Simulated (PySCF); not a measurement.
## C₃H₁₀N₂: NMR shielding calculation

System: C₃H₁₀N₂ (n-methylethylenediamine), SMILES CNCCN.
Method: GIAO PBE0/pcSseg-1 NMR shielding, non-relativistic, gas phase (PySCF 2.14.0).

The geometry comes from this level: GFN2-xTB. Figures and captions count atoms from 1; the log counts them from 0 in places.

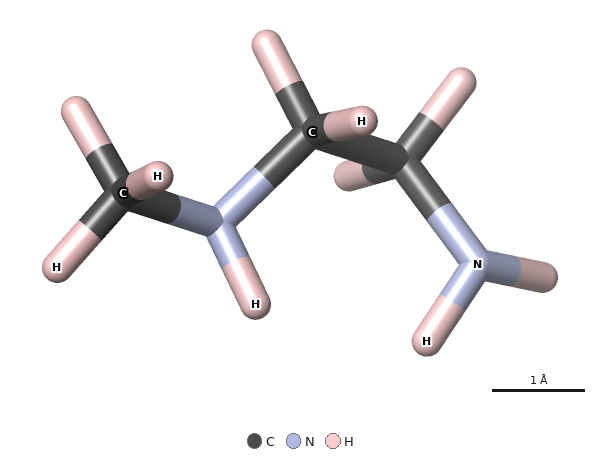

**Figure 1.** The input geometry (stick view, seen at a tilt). Bond lengths as drawn: C–C 1.53 Å, C–H 1.09 to 1.10 Å, C–N 1.45 to 1.46 Å and H–N 1.01 to 1.02 Å.

Input file
```
{"job": {"kind": "nmr", "xc": "PBE0", "basis": "pcSseg-1"}, "charge": 0, "multiplicity": 1}
C      2.201025     0.379261     0.343588
N      0.840281     0.427003    -0.148310
C      0.003651    -0.626454     0.399496
C     -1.377783    -0.625270    -0.254989
N     -2.161773     0.517291     0.194134
H      2.274638     0.418022     1.441141
H      2.661917    -0.548880     0.004124
H      2.757964     1.215638    -0.075136
H      0.433780     1.327588     0.089341
H      0.493916    -1.579529     0.180445
H     -0.119033    -0.544344     1.492276
H     -1.910937    -1.528956     0.052229
H     -1.241164    -0.656835    -1.347465
H     -3.105269     0.457034    -0.173170
H     -1.755628     1.376418    -0.162065
```

The first line tells a small driver script what to run in PySCF; the rest is the geometry in Å.

Run on 1 CPU thread, shared host.

Launch command:
```bash
OMP_NUM_THREADS=1 python <driver script> task.json out
```

The program's output
```
coarse grid: 11584 points
cycle   1  E = -229.4493127478  dE =  3.685e-01  |g| = 4.227e-01  |ddm| = 3.166e+00
cycle   2  E = -229.4386585946  dE =  1.065e-02  |g| = 4.941e-01  |ddm| = 8.120e-01
cycle   3  E = -229.4927794736  dE = -5.412e-02  |g| = 4.910e-02  |ddm| = 4.404e-01
cycle   4  E = -229.4931805743  dE = -4.011e-04  |g| = 1.876e-02  |ddm| = 4.275e-02
cycle   5  E = -229.4932516842  dE = -7.111e-05  |g| = 4.850e-03  |ddm| = 1.524e-02
cycle   6  E = -229.4932564877  dE = -4.804e-06  |g| = 1.011e-03  |ddm| = 3.786e-03
final grid: 109328 points
cycle   7  E = -229.5187494823  dE = -3.126e-05  |g| = 8.961e-03  |ddm| = 2.196e-02
cycle   8  E = -229.5187427753  dE =  6.707e-06  |g| = 1.056e-02  |ddm| = 1.582e-02
cycle   9  E = -229.5187688377  dE = -2.606e-05  |g| = 6.597e-04  |ddm| = 8.535e-03
cycle  10  E = -229.5187689214  dE = -8.377e-08  |g| = 2.005e-04  |ddm| = 5.366e-04
cycle  11  E = -229.5187689295  dE = -8.040e-09  |g| = 2.964e-05  |ddm| = 1.412e-04
cycle  12  E = -229.5187689296  dE = -1.485e-10  |g| = 1.332e-05  |ddm| = 3.566e-05
```

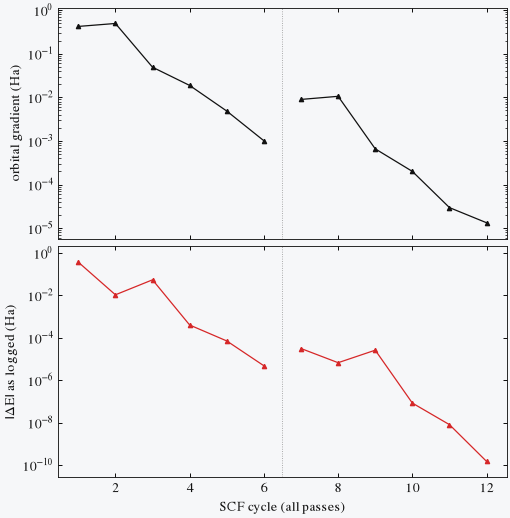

**Figure 2.** Convergence of the self-consistent field: orbital gradient and size of the energy change against the SCF cycle. The dotted line marks the change from a coarse to the final integration grid. The first 6 cycles use a coarse grid, the final grid takes over at cycle 7, and the field converges after 12 cycles in all.

```
converged SCF energy = -229.5187689296

GIAO shielding tensors (ppm)
atom      isotropic    diamagn.    paramagn.     s11        s22        s33       span
  0 C      146.387     243.733     -97.345    122.052    132.261    184.849     62.797
  1 N      222.723     320.564     -97.842    198.234    215.236    254.699     56.465
  2 C      128.034     246.321    -118.287    111.388    123.503    149.211     37.823
  3 C      138.280     244.780    -106.499    127.739    137.812    149.290     21.551
  4 N      233.189     314.012     -80.822    201.959    241.115    256.495     54.536
  5 H       29.153      28.620       0.533     24.808     26.959     35.691     10.883
  6 H       29.294      29.013       0.281     25.188     27.332     35.363     10.175
  7 H       28.821      28.317       0.504     24.422     26.517     35.523     11.102
  8 H       31.800      35.346      -3.546     21.770     34.169     39.461     17.690
  9 H       29.362      31.707      -2.345     25.139     29.173     33.773      8.634
 10 H       28.812      30.982      -2.170     25.455     27.134     33.847      8.393
 11 H       28.959      29.513      -0.553     24.181     28.327     34.371     10.190
 12 H       28.360      30.540      -2.180     23.682     27.451     33.948     10.266
 13 H       30.890      29.515       1.375     23.594     27.497     41.580     17.986
 14 H       31.391      32.716      -1.324     23.496     31.578     39.099     15.603
```

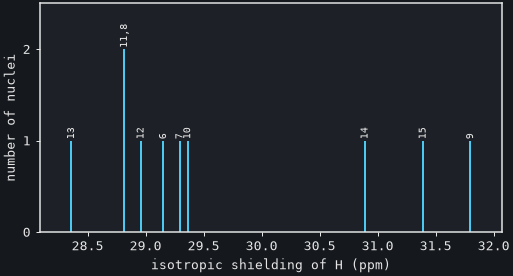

**Figure 3.** Isotropic shieldings of the hydrogen nuclei in this fixed geometry, labelled by atom number; shielding grows to the right, so chemical shift grows to the left. The least shielded is H13 (28.4 ppm), the most shielded H9 (31.8 ppm).

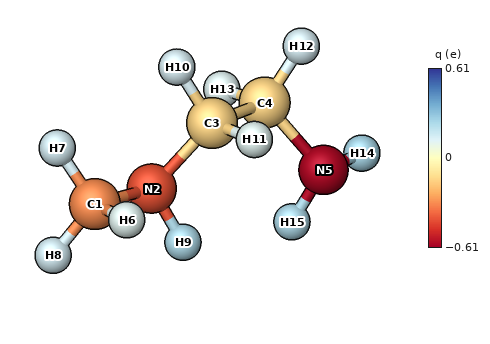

**Figure 4.** IAO charges, as the colour of each atom (ball-and-stick view, seen at a tilt; atoms are numbered from 1 in the order of the input). By element: C −0.30 to −0.14, N −0.58 to −0.41 and H +0.11 to +0.24 e.

Key numbers

- outcome: converged
- total energy: −229.518769 hartree
- HOMO: −6.34 eV
- LUMO: 1.37 eV
- dipole moment: 0.47 D
- isotropic shielding, C: 128.0 to 146.4 ppm
- isotropic shielding, N: 222.7 to 233.2 ppm
- isotropic shielding, H: 28.4 to 31.8 ppm
- wall time: 11 s
- peak memory: 0.65 GiB

Hardware: one thread of Arm Neoverse V1. The machine was shared with other jobs.
